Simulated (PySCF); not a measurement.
**CH6ClNO2Si: density, localisation and related maps**

```
atom    x (Å)    y (Å)    z (Å)
  Si  -0.5251  -0.5457   0.0907
  Cl  -0.2133  -2.3763   1.0102
   N  -1.9483   0.0896   0.7692
   O   0.7977   0.3942   0.3366
   C   2.0860   0.0901  -0.1334
   O  -0.6464  -0.7371  -1.5426
   H  -2.2924   0.9910   0.4575
   H  -2.1521  -0.0728   1.7481
   H   2.7624   0.9131   0.1404
   H   2.1004  -0.0260  -1.2306
   H   2.4692  -0.8408   0.3202
   H  -1.3610  -1.3028  -1.8493
```

Geometry: PBE0-D3(BJ)/def2-SVP.

Computed with PySCF, PBE0/pcSseg-1, SCF density, gas phase, non-relativistic.

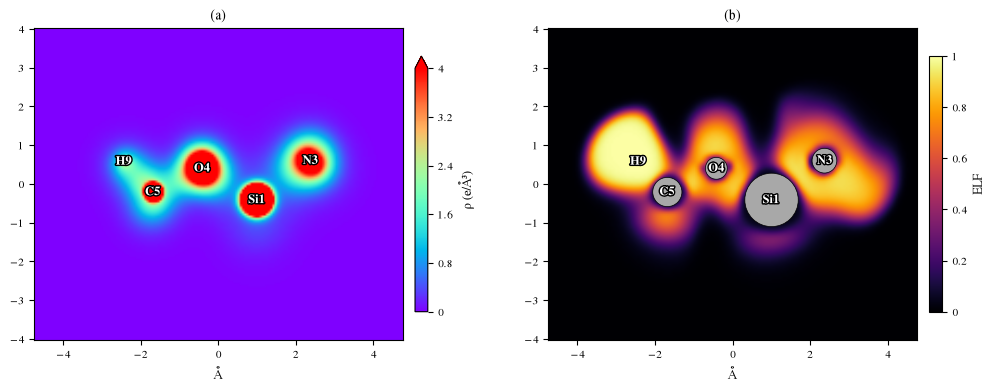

Figure 1. (a) electron density; (b) ELF on the plane of atoms N3, Si1 and O4. Grey discs cover the atomic cores in the ELF map.

Question: What does the map show?

Answer:
- The plane passes through Si, N, O, C and H nuclei.
- C–O (1.40 Å): the density is about 2 e/Å³ at the midpoint, with its minimum of 1.7 e/Å³ about 0.5 Å from C; the ELF peaks at about 0.90 between the atoms (a shared but strongly polarised pair).
- Si–O (1.64 Å): ρ at the midpoint is about 1.2 e/Å³; the ELF peaks at about 0.85 between the atoms; a polar covalent bond.
- Si–N (1.70 Å): ρ at the midpoint is about 1.2 e/Å³; the ELF peaks at about 0.90 between the atoms, as expected for a shared but strongly polarised pair.
- C–H (1.10 Å): ρ is about 2 e/Å³ halfway; the ELF climbs to about 1 towards the hydrogen, as it does in any bond to H; an ordinary covalent bond to hydrogen.
- The ELF also peaks beside N3 and O4, away from the bonds: lone-pair regions.

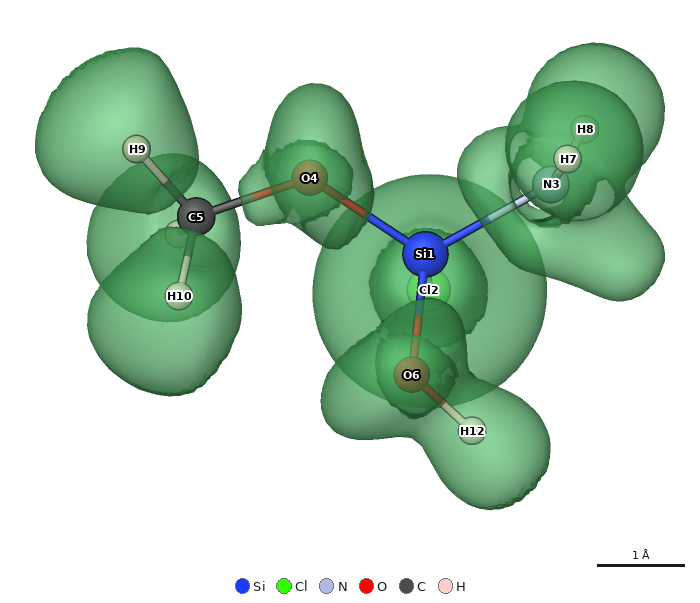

Figure 2. Isosurface of the ELF at 0.75 (green), seen across its widest extent. Only the valence region is drawn (cores and ρ < 0.01 e/Å³ removed).

Question: What do the ELF domains correspond to?

Answer: The surface consists of three regions around hydrogen nuclei, one region on Cl in which the atom's valence shell and bonds are merged, one region on O in which the atom's valence shell and bonds are merged, one joined region spread over several atoms (H, N), in which their bonds and any lone pairs are merged and one joined region spread over several atoms (H, O), in which their bonds and any lone pairs are merged.

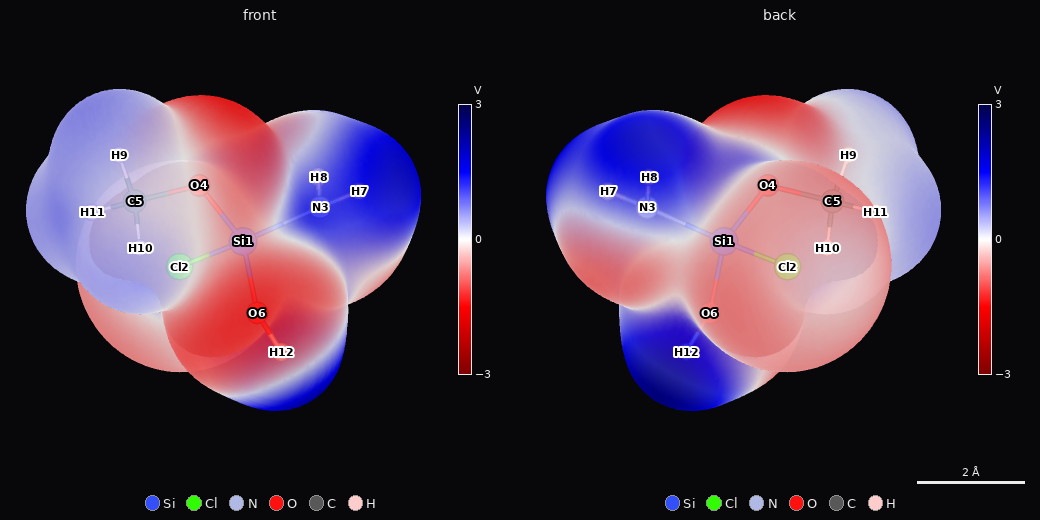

Figure 3. The molecular electrostatic potential painted on the density surface at 0.002 e/bohr³, seen from the front and from behind; red is negative and blue positive.

Question: Describe the electrostatic potential map.

Answer: The most negative region (about −1.3 V) lies over O4 and O6, the most positive (about +2.5 V) over H12.

Timing: the PBE0/pcSseg-1 NMR shielding run behind this (12 atoms in its input) took 20 s of wall time on one thread of Arm Neoverse V1, with a peak memory of 0.84 GiB. The host was shared with other jobs.
